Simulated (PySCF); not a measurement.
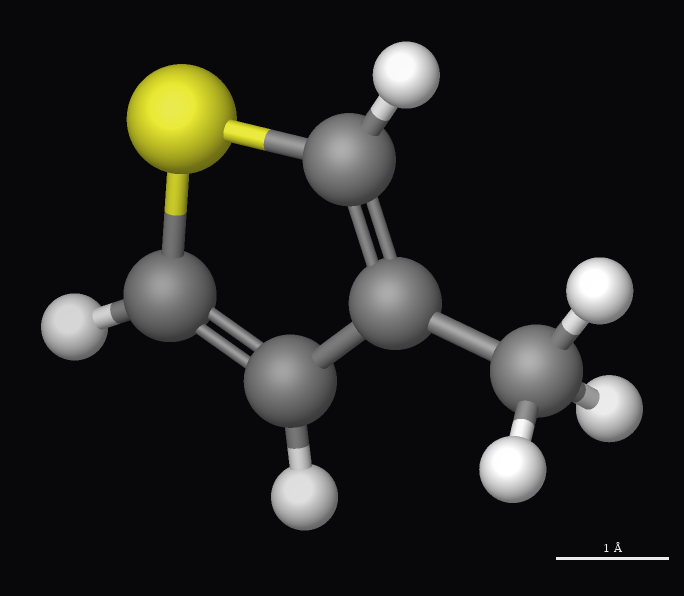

The picture shows a molecular structure as a ball-and-stick model. Multiple sticks mark multiple bonds (one Kekulé form). Colours: carbon grey, sulfur yellow, hydrogen white.

The computed structure is the end point of a PBE0-D3(BJ)/def2-SVP optimisation. No frequency run is at hand to confirm it as a minimum.

Describe the molecule.

It has 12 atoms: 5 carbon, 6 hydrogen and 1 sulfur (C5H6S). SMILES: `Cc1ccsc1`. Independent rings (smallest set): 1 of 5 members, 1 of them aromatic. The point group is Cs. Coordination: 1 C tetrahedral; 4 C trigonal planar; 1 S bent.

Time and hardware: the PBE0-D3(BJ)/def2-SVP geometry optimisation behind this took 37 s of wall time on one thread of AMD EPYC 9R45. Shared host.
